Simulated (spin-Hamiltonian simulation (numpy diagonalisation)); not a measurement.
# EPR of V²⁺ as the crystal turns

Each point is a computed resonance of V²⁺ at 9.5 GHz for one direction of the field in the zy plane; larger points absorb more strongly. Spin S = 3/2; g = 1.9822, 1.9849 and 1.9868 along x, y and z; D = 2500 MHz; E = 250 MHz. Nuclei are left out.

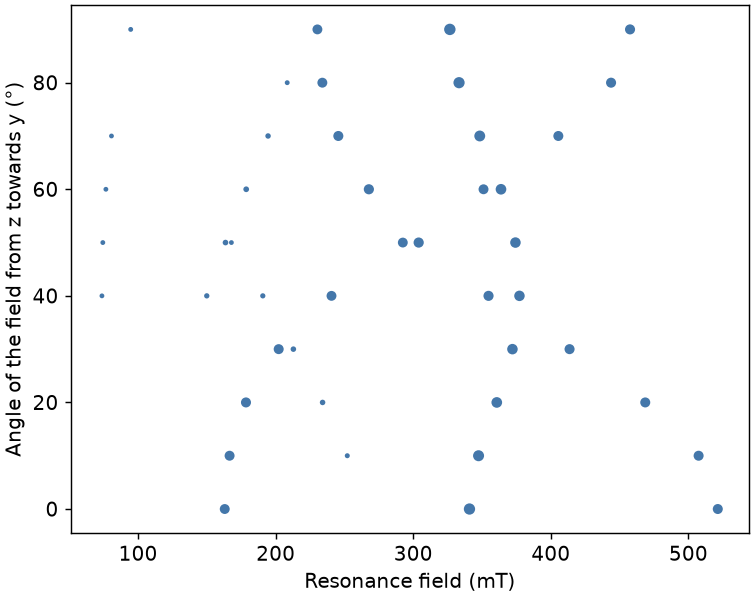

A spin of 3/2 has three allowed transitions in a strong field; where the zero-field splitting mixes the levels, further weak ones appear. With the field along z the lines run from 163.0 to 521.4 mT.
